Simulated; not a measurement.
## Single-point calculation, with input and output: Ga3AsP2

- system: Ga3AsP2 (Imm2, 6 atoms in the cell)
- method: DFT, r2SCAN, plane waves, PAW

The structure was built on a prototype by a generator; it need not be a known phase. The run did not end well. The geometry comes from this level: r2SCAN. Figures and captions count atoms from 1; the log counts them from 0 in places.

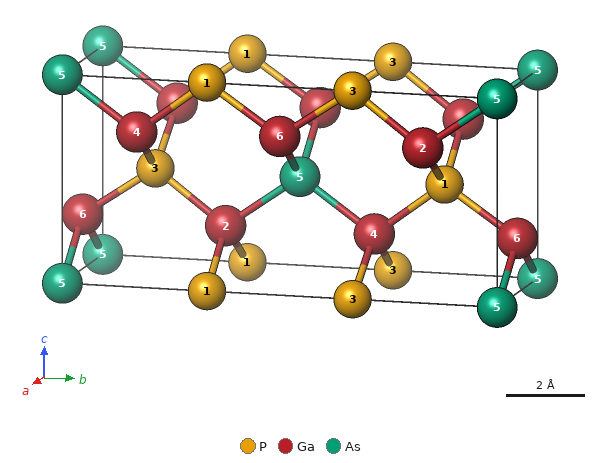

Figure 1. The structure as given in the input (ball-and-stick view of the cell 2 times as large as that of the calculation, set on its symmetry axes, seen slightly off an axis; atoms are numbered from 1 in the order of the input). An atom can appear more than once, as a periodic image.

**What the run reported**

| quantity | value |
| --- | --- |
| outcome | stopped at the time limit |
| space group (tolerance 0.01 Å) | Imm2 (44) |
| hardware | 4 threads of Intel Xeon (Sapphire Rapids), 32 GiB of memory available, shared host |
| wall time | 4.5 min (CPU time 17 min) |
| peak memory | 4.7 GiB |

**Diagnosis**

The run was cut off by its time limit, so the output is incomplete.

**Input file**
```yaml
crystal:
  lattice:
    - [-1.9520172774, 5.8562302377, 2.7607697344]
    - [1.9520172774, -5.8562302377, 2.7607697344]
    - [1.9520172774, 5.8562302377, -2.7607697344]
  atoms:
    - { symbol: P, position: [0.3329121561, 0.0003232281, 0.332588928] }
    - { symbol: Ga, position: [0.5733769434, 0.7443968036, 0.8289801398] }
    - { symbol: P, position: [0.6677343002, 0.0003232281, 0.667411072] }
    - { symbol: Ga, position: [0.9154166638, 0.7443968036, 0.1710198602] }
    - { symbol: As, position: [-0.0007820496, -0.0007820496, 0.0] }
    - { symbol: Ga, position: [0.2613419861, 0.7613419861, 0.5] }
kpoints:
  mp_grid: { grid: [6, 6, 6] }
hamiltonian:
  xc: r2scan
scf:
  occupations: { method: fixed }
dielectric: {}
```

Command:
```bash
dft run input.yaml --threads 4 --pin off --max-ram 6451MiB --backend cpu --events-out ev --progress --plain --runs-dir out
```

**The program's output**
```
Engine: dft, x86_64-unknown-linux-gnu
Pseudopotentials: kind: paw
Pseudopotential: P, paw, valence charge 5, recommended cutoff 500 eV (meta_gga), P.paw
Pseudopotential: Ga, paw, valence charge 13, recommended cutoff 500 eV (meta_gga), Ga.paw
Pseudopotential: As, paw, valence charge 15, recommended cutoff 500 eV (meta_gga), As.paw
Functional definition: r2SCAN
  parameter k0 = 0.174
  parameter k1 = 0.065
  parameter a1 = 4.9479
  exchange = r2scan_x(k0 = k0, k1 = k1, a1 = a1)
  correlation = r2scan_c
Crystal: 6 atoms, lattice volume = 126.239 Å³
Basis set: ecut = 500 eV, 3213 PW (Γ), exchange–correlation on 200×200×200 points (64 copies of the dense FFT grid, shifted against one another)
Bands: 39, of which v1, the nominal top of the filled ones, is band 32 counted from 1 (31 counted from 0)
Symmetry: 4 space group operations
k-points: 112 of 216 (irreducible under 1 space group operation, time reversal used)
Non-local potential: P, projectors of the file, l = 0: 2, l = 1: 2, l = 2: 2
Non-local potential: Ga, projectors of the file, l = 0: 2, l = 1: 2, l = 2: 3, l = 3: 1
Non-local potential: As, projectors of the file, l = 0: 2, l = 1: 2, l = 2: 3, l = 3: 1
PAW form: soft (Blöchl's): semilocal exchange-correlation on the pseudo side does not see the compensation charge
PAW frozen core: P, regenerated for the run's functional (the file was generated under x = pbe(κ = 0.804, μ = 0.2195149727645171), c = pbe(β = 0.06672455060314922))
PAW frozen core: Ga, regenerated for the run's functional (the file was generated under x = pbe(κ = 0.804, μ = 0.2195149727645171), c = pbe(β = 0.06672455060314922))
PAW frozen core: As, regenerated for the run's functional (the file was generated under x = pbe(κ = 0.804, μ = 0.2195149727645171), c = pbe(β = 0.06672455060314922))
PAW one-centre angular grid: P, 302 points (default); XC on 160 Gauss nodes
PAW one-centre angular grid: Ga, 590 points (default); XC on 160 Gauss nodes
PAW one-centre angular grid: As, 590 points (default); XC on 160 Gauss nodes
Initial density: superposition of atomic densities (neutral atoms: chi_scale 0, normalization atom), corrected by the library's trained network
Initial wavefunctions: pseudopotential atomic-orbital guess
Functional: x = r2scan, c = r2scan; τ floored in thin density (d = 2e-4 eV/Å³)
SCF iter   1: F=—  HF=-17756.669027 eV  |F-HF|=—  |Δ(HF+E_count)|=         —  Δρ=8.54e-3  dr2=5.52e-2  dr2_τ=1.86e-2  ethr=1.77e-3  ⟨swp⟩=5.1  Hψ=15301  notcnv=0  defer=478
preconditioner: auto → Resta (q_TF=auto, 2.436 Å⁻¹)  ε∞=3.6  [insulator: Δε(μ)=1.698 eV  Ē_g=14.957 eV  n_scr=34 (ndim 8)  ℏωp=24.3 eV  f_vac=0.030  ε∞_Penn≈3.6]
SCF iter   2: F=—  HF=-17756.693432 eV  |F-HF|=—  |Δ(HF+E_count)|=   2.44e-2  Δρ=2.00e-3  dr2=3.50e-3  dr2_τ=2.66e-4  ethr=8.63e-5  ⟨swp⟩=3.0  Hψ=9310  notcnv=0  defer=558
SCF iter   3: F=—  HF=-17756.692116 eV  |F-HF|=—  |Δ(HF+E_count)|=   1.32e-3  Δρ=1.86e-3  dr2=1.95e-3  dr2_τ=2.91e-5  ethr=5.47e-6  ⟨swp⟩=2.0  Hψ=7405  notcnv=0  defer=558
SCF iter   4: F=—  HF=-17756.692403 eV  |F-HF|=—  |Δ(HF+E_count)|=   2.87e-4  Δρ=3.22e-4  dr2=1.11e-4  dr2_τ=2.43e-6  ethr=3.04e-6  ⟨swp⟩=2.7  Hψ=7067  notcnv=0  defer=560
SCF iter   5: F=—  HF=-17756.692408 eV  |F-HF|=—  |Δ(HF+E_count)|=   4.77e-6  Δρ=8.28e-5  dr2=9.84e-6  dr2_τ=3.70e-7  ethr=1.74e-7  ⟨swp⟩=2.0  Hψ=7737  notcnv=0  defer=558
SCF iter   6: F=—  HF=-17756.692410 eV  |F-HF|=—  |Δ(HF+E_count)|=   2.10e-6  Δρ=3.75e-5  dr2=2.35e-6  dr2_τ=7.26e-8  ethr=1.54e-8  ⟨swp⟩=2.1  Hψ=7751  notcnv=0  defer=555
SCF iter   7: F=—  HF=-17756.692396 eV  |F-HF|=—  |Δ(HF+E_count)|=   1.40e-5  Δρ=6.52e-6  dr2=8.82e-8  dr2_τ=1.87e-9  ethr=3.67e-9  ⟨swp⟩=2.0  Hψ=5535  notcnv=0  defer=555
SCF iter   8: F=—  HF=-17756.692396 eV  |F-HF|=—  |Δ(HF+E_count)|=   3.68e-8  Δρ=1.79e-6  dr2=5.42e-9  dr2_τ=2.81e-10  ethr=1.38e-10  ⟨swp⟩=3.0  Hψ=8825  notcnv=0  defer=555
SCF iter   9: F=—  HF=-17756.692396 eV  |F-HF|=—  |Δ(HF+E_count)|=   1.24e-9  Δρ=5.52e-7  dr2=4.27e-10  dr2_τ=5.12e-12  ethr=8.47e-12  ⟨swp⟩=2.0  Hψ=6518  notcnv=0  defer=555
SCF iter  10: F=—  HF=-17756.692396 eV  |F-HF|=—  |Δ(HF+E_count)|=  3.42e-10  Δρ=4.41e-7  dr2=1.71e-10  dr2_τ=2.13e-12  ethr=1.00e-12  ⟨swp⟩=11.4  Hψ=19273  notcnv=0
SCF iter  11: F=-17756.692396 eV  HF=-17756.692396 eV  |F-HF|=2.91e-11  |Δ(HF+E_count)|=  2.18e-10  Δρ=1.32e-7  dr2=1.70e-11  dr2_τ=2.75e-13  ethr=1.00e-12  ⟨swp⟩=3.0  Hψ=11388  notcnv=0
SCF 1 converged in 11 iterations: F = -17756.692396 eV  dr2 = 1.70e-11
  greatest PAW one-centre occupation: 0.999 electrons in one spin orbital (limit 2), on the As atom at site 4 (counted from 0), in its partial waves of l = 2
NSCF: frozen V_eff on 5 k-points
DFPT response loops at Γ: preconditioner auto → Resta (q_TF=auto, 2.436 Å⁻¹)  ε∞=5.9 (no band partly filled); β = 1.00, the filter's whole step (`scf.mixing.beta` (0.50) is not read by the response loops at its default; to damp them type it under 1.00, their step now; it binds the ground state too); Broyden in place of MSR1
── the response to a field inside a basis, on 8×12×10 k-points: an SCF that follows is theirs, and a resumed run solves both again ──
Bands: 33, of which v1, the nominal top of the filled ones, is band 32 counted from 1 (31 counted from 0)
k-points: 480 of 960 (irreducible under 1 space group operation, time reversal used)
Initial density: handed on by an earlier stage of this run
Initial wavefunctions: pseudopotential atomic-orbital guess (no wavefunctions were taken with the density)
Eigensolver: Dense (480 Hₖ)
SCF iter   1: F=—  HF=-17756.578185 eV  |F-HF|=—  |Δ(HF+E_count)|=         —  Δρ=3.57e-4  dr2=8.34e-5  dr2_τ=6.66e-6  ethr=1.00e-1
preconditioner: auto → Resta (q_TF=auto, 2.436 Å⁻¹)  ε∞=4.3  [insulator: Δε(μ)=1.763 eV  Ē_g=13.299 eV  n_scr=34 (ndim 8)  ℏωp=24.3 eV  f_vac=0.025  ε∞_Penn≈4.3]
SCF iter   2: F=—  HF=-17756.578253 eV  |F-HF|=—  |Δ(HF+E_count)|=   6.79e-5  Δρ=2.01e-4  dr2=2.68e-5  dr2_τ=1.20e-6  ethr=1.30e-7
SCF iter   3: F=—  HF=-17756.578283 eV  |F-HF|=—  |Δ(HF+E_count)|=   3.05e-5  Δρ=8.55e-5  dr2=6.44e-6  dr2_τ=1.70e-7  ethr=4.18e-8
SCF iter   4: F=—  HF=-17756.578288 eV  |F-HF|=—  |Δ(HF+E_count)|=   4.31e-6  Δρ=1.47e-5  dr2=2.96e-7  dr2_τ=8.60e-9  ethr=1.01e-8
SCF iter   5: F=-17756.578288 eV  HF=-17756.578288 eV  |F-HF|=1.45e-8  |Δ(HF+E_count)|=   1.72e-7  Δρ=3.39e-6  dr2=1.64e-8  dr2_τ=3.40e-10  ethr=4.62e-10
SCF 1 converged in 5 iterations: F = -17756.578288 eV  dr2 = 1.64e-8
DFPT response loops at Γ: preconditioner auto → Resta (q_TF=auto, 2.436 Å⁻¹)  ε∞=5.8 (no band partly filled); β = 1.00, the filter's whole step (`scf.mixing.beta` (0.50) is not read by the response loops at its default; to damp them type it under 1.00, their step now; it binds the ground state too); Broyden in place of MSR1
Step cancelled. What follows is not a result of the run: it is the report of the run's own solve, on kpoints, which converged after 11 SCF iterations.
Free energy (F): -17756.692396 eV
Harris-Foulkes:  -17756.692396 eV  (|F-HF|=2.91e-11)
Internal energy: -17756.692396 eV  (E = F + TS)
E sigma→0 (E₀):  -17756.692396 eV
Fermi energy:    7.303484 eV
--- Per-component energies (eV) ---
  E_band       = -470.071705
  E_kinetic    = 589.325214
  E_local      = -8591.091660  (includes V_loc(G=0)·N_el)
  E_nonlocal   = 677.961365
  E_hartree    = 4149.715948
  E_xc         = -378.489247
  E_vxc        = -393.441473  (∫ρ·V_xc dr)
  E_paw        = -9011.716879  (= ΣΔE_a)
  E_vpaw       = -1071.792081  (= ΣTr[D̂ρ^β])
  E_aug_tail   = -0.000121  (compensation charges beyond the density's cutoff)
  E_vtau       = 19.534945  (kinetic-family band-sum trace: ∫τ·v_τ [+ j·A + Jᵃ·Aᵃ] dr)
  E_ewald      = -5188.798714
  E_core_change = -3.598302  (= ΣΔE_core)
  E_smearing   = -0.000000  (= −TS)
  E_closure    = 0.000000  (closes the sum)
  Σ components = -17756.692396   (vs F -17756.692396, Δ=0.00e0)
--- Band table (eV; the first three rows and the last of 112) ---
  k-point 0: bands = ["-28.2919", "-28.2888", "-28.2880", "-28.2788", "-28.2742", "-7.9284", "-7.9188", "-7.8242", "-7.8225", "-7.8176", "-7.7814", "-7.7725", "-7.7619", "-7.7377", "-7.7370", "-7.7319", "-7.7252", "-7.7194", "-7.6808", "-7.6735", "-5.8174", "-3.2018", "-3.0254", "0.6941", "0.7168", "3.1074", "3.1180", "5.0316", "5.3868", "7.2488", "7.2515", "7.3035", "9.1397", "9.7779", "10.1747", "11.3773", "11.3914", "11.4180", "13.5753"]
  k-point 1: bands = ["-28.2919", "-28.2889", "-28.2877", "-28.2784", "-28.2744", "-7.9299", "-7.9216", "-7.8425", "-7.8159", "-7.8101", "-7.7859", "-7.7671", "-7.7563", "-7.7424", "-7.7342", "-7.7327", "-7.7259", "-7.7201", "-7.6778", "-7.6764", "-5.5470", "-3.1986", "-2.8474", "0.5463", "0.8277", "3.3391", "3.4089", "4.1368", "4.6575", "5.4924", "6.5258", "6.9416", "10.2783", "11.1257", "11.2516", "11.7163", "12.0677", "12.3920", "12.5661"]
  k-point 2: bands = ["-28.2918", "-28.2892", "-28.2872", "-28.2778", "-28.2746", "-7.9374", "-7.9287", "-7.8793", "-7.7994", "-7.7956", "-7.7846", "-7.7578", "-7.7531", "-7.7425", "-7.7412", "-7.7314", "-7.7244", "-7.7176", "-7.6814", "-7.6717", "-4.7925", "-3.0630", "-2.8619", "0.5547", "0.6110", "3.1673", "3.4542", "4.0590", "4.0836", "4.3277", "5.1385", "6.1837", "9.9962", "10.3637", "10.7184", "11.4708", "11.9286", "12.3040", "13.1174"]
  k-point 111: bands = ["-28.2919", "-28.2888", "-28.2880", "-28.2788", "-28.2743", "-7.9452", "-7.8806", "-7.8709", "-7.8182", "-7.8059", "-7.7907", "-7.7782", "-7.7534", "-7.7421", "-7.7345", "-7.7290", "-7.7277", "-7.7179", "-7.6775", "-7.6705", "-4.9536", "-4.8269", "-2.8811", "0.2971", "3.1755", "3.3924", "4.4369", "4.4905", "5.0894", "5.1518", "6.5043", "6.9707", "9.1059", "9.2706", "10.5588", "10.7932", "12.1868", "12.2220", "12.3737"]
End of that report.
Error: SIGTERM received: cancelled by the caller after 0 completed visits to k-points in the stopped stage of the field's basis
```
